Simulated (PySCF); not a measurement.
Consider C3H12ClNSi2.

```
atom    x (Å)    y (Å)    z (Å)
   C  -2.0665   0.8146   0.5905
   C  -2.1388  -0.6384   0.1429
   C  -0.7874  -1.3460   0.2155
  Si   0.5714  -0.5568  -0.8724
  Cl   1.8390  -2.0908  -1.3770
  Si   1.7920   1.1420   0.1189
   N   3.1081   0.3831   0.9270
   H  -1.6290   0.8843   1.5838
   H  -1.4565   1.4000  -0.0940
   H  -3.0619   1.2520   0.6227
   H  -2.5161  -0.6808  -0.8812
   H  -2.8538  -1.1693   0.7776
   H  -0.4580  -1.3625   1.2573
   H  -0.9281  -2.3898  -0.0763
   H  -0.0479  -0.1994  -2.1592
   H   2.1872   2.1598  -0.8759
   H   1.0886   1.8643   1.1839
   H   3.5801  -0.3901   0.4861
   H   3.7676   0.9332   1.4528
```

Geometry: GFN2-xTB.

Method: PBE0/pcSseg-1, SCF density, gas phase, non-relativistic (PySCF 2.14.0).

Question: What can the converged electron density and electron localisation function tell about the bonding?

Answer: C–C (1.52 Å): ρ at the midpoint is about 1.6 e/Å³; the ELF peaks at about 0.95 between the atoms, as expected for localised, covalent bonding.
N–H (1.01 Å): the density is about 2.8 e/Å³ at the midpoint; the ELF climbs to about 1 towards the hydrogen, as it does in any bond to H (a covalent bond by its length).

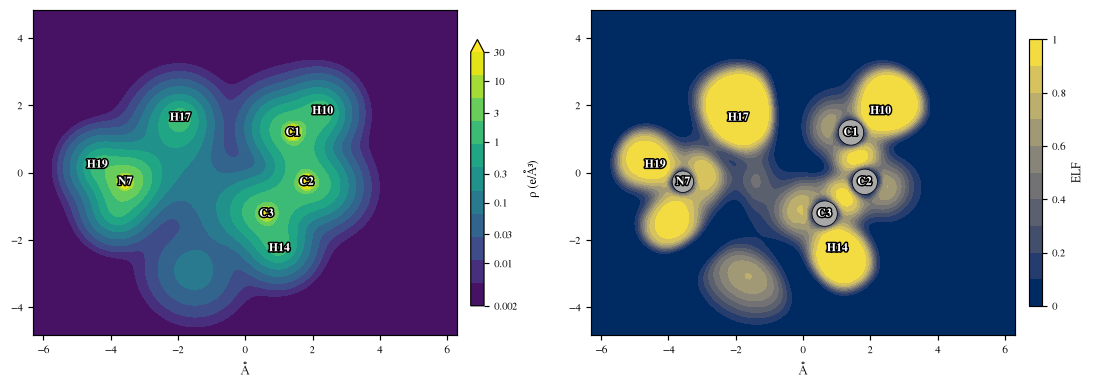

Computed electron density and electron localisation function on the plane of atoms C2, C1 and H10, in this order. Grey discs cover the atomic cores in the ELF map. 

The PBE0/pcSseg-1 NMR shielding run behind this (19 atoms in its input) needed 43 s of wall time on one thread of Arm Neoverse V2, with a peak memory of 0.92 GiB. The host was shared, so the time is rough.
